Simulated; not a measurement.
CH$_{3}$AlF$_{2}$Se (SMILES C[Se][Al]([F])[F])

```xyz
8

C    -0.6041   -0.2361    1.2572
Al    0.8094    0.1645   -1.5452
F     1.7168   -0.1409   -2.8932
F     0.0591    1.6383   -1.4099
Se    0.5544   -1.3572    0.1232
H    -1.5553   -0.7639    1.3965
H    -0.7840    0.7399    0.7916
H    -0.1042   -0.1016    2.2240
```

Geometry: PBE0-D4/def2-SVP.

The calculation used an electronic-structure code, isolated molecule in a Gaussian basis; Kohn-Sham density functional theory, functional PBE0.

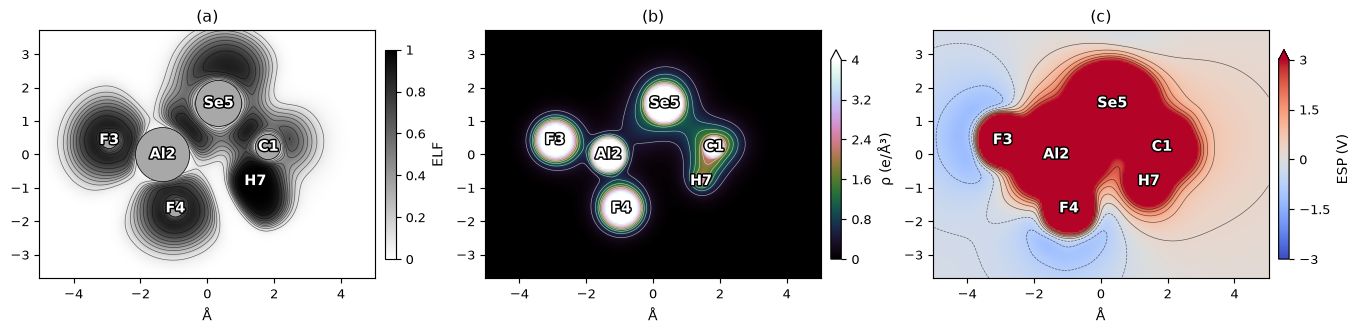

Figure 1. (a) ELF; (b) electron density; (c) molecular electrostatic potential on the plane of atoms F4, Al2 and Se5. Grey discs cover the atomic cores in the ELF map.

**Interpret the plot.**

The plane passes through C, Al, F, Se and H nuclei. Al–F (1.65 Å): ρ is about 0.92 e/Å³ halfway; the ELF peaks at about 0.85 in the valence shell of F, 0.6 Å from its nucleus, and is about 0.40 at the midpoint. C–Se (1.97 Å): ρ at the midpoint is about 0.96 e/Å³; the ELF peaks at about 0.90 between the atoms: localised, covalent bonding. Al–Se (2.27 Å): ρ is about 0.66 e/Å³ halfway; the ELF peaks at about 0.90 in the valence shell of Se, 1.1 Å from its nucleus, and is about 0.90 at the midpoint. C–H (1.10 Å): the density is about 2 e/Å³ at the midpoint; the ELF climbs to about 1 towards the hydrogen, as it does in any bond to H (a covalent bond by its length). The ELF also peaks beside F4, F3 and Se5, away from the bonds: lone-pair regions. In this plane, outside the dense part of the molecule, the potential is most negative (−1.2 V) near F3.

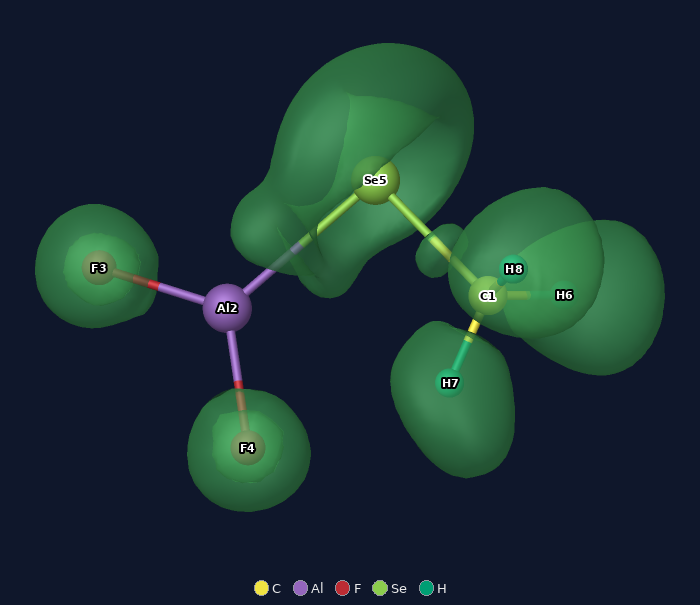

Figure 2. Isosurface of the ELF at 0.8 (green), seen at an oblique angle. Only the valence region is drawn (cores and ρ < 0.01 e/Å³ removed).

**Where are the electrons localised?**

The surface consists of one region between bonded C–Se atoms (shared pairs), three regions around hydrogen nuclei, one region on Se in which the atom's valence shell and bonds are merged and two regions wrapped around F (the valence shell of each).

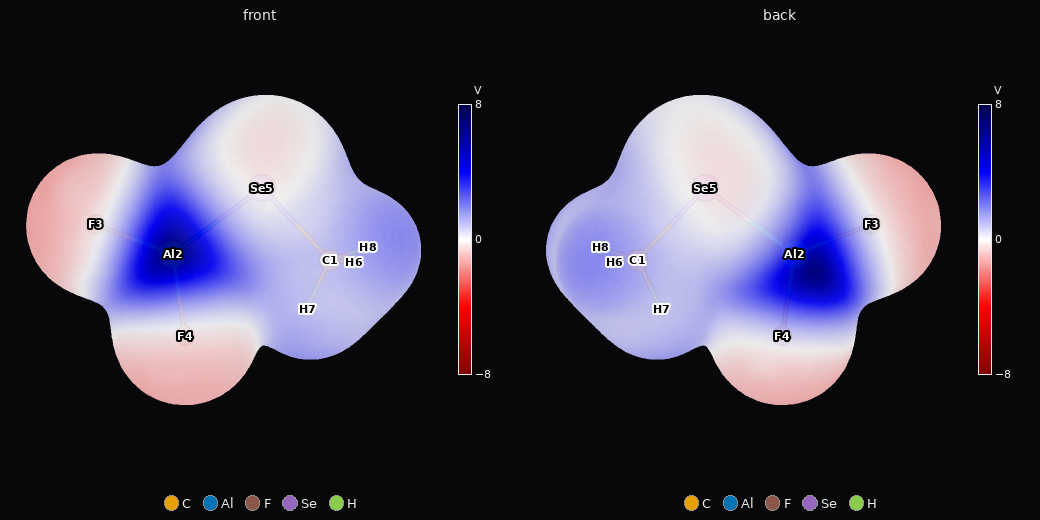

Figure 3. The molecular electrostatic potential painted on the density surface at 0.004 e/bohr³, seen from the front and from behind; the colour scale runs from red (negative) to blue (positive).

**Describe the electrostatic potential map.**

The most negative region (about −1.2 V) lies over F3, the most positive (about +6.6 V) over Al2.

**How polar is the molecule by this calculation?**

Its dipole moment is 2.36 D.

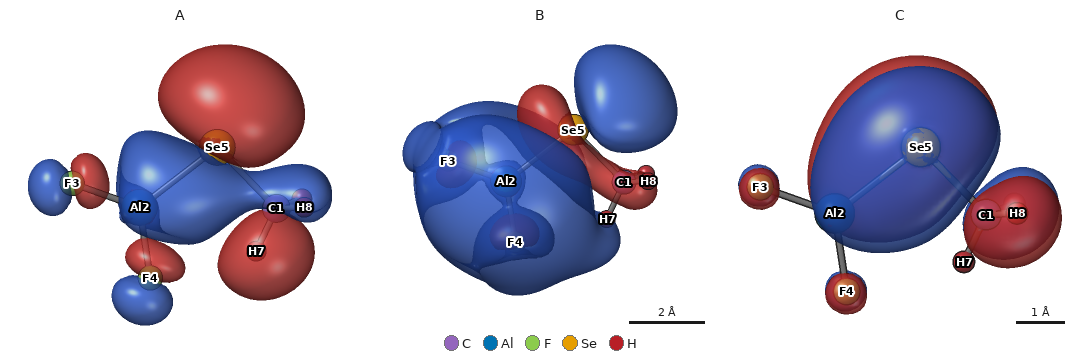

Figure 4. Three frontier orbitals at ±0.04 Å⁻³ᐟ² (blue and red are the two phases), in no order.

**Which picture is the HOMO−1, the HOMO and the LUMO?**

A is the HOMO−1 (−8.83 eV). By Hirshfeld shares it lies mainly on Se5 (about 65 %), Al2 (about 15 %) and C1 (about 10 %); largely a lone pair of Se5. C is the HOMO (−7.36 eV). Its weight (Hirshfeld) is mainly on Se5 (about 80 %); largely a lone pair of Se5. B is the LUMO (−1.30 eV). Its weight (Hirshfeld) is mainly on Al2 (about 60 %), Se5 (about 20 %) and F4 (about 5 %).

**What is the HOMO–LUMO gap?**

6.06 eV between the orbital energies.

Time and hardware: the run behind this (8 atoms in its input) took 11 s on 2 threads of Arm Neoverse V2. Launch command: `dft run input.yaml --threads 2 --pin off --max-ram 5220MiB --events-out events.jsonl --progress --plain --runs-dir runs`. The host was shared with other jobs. The program was a development build.
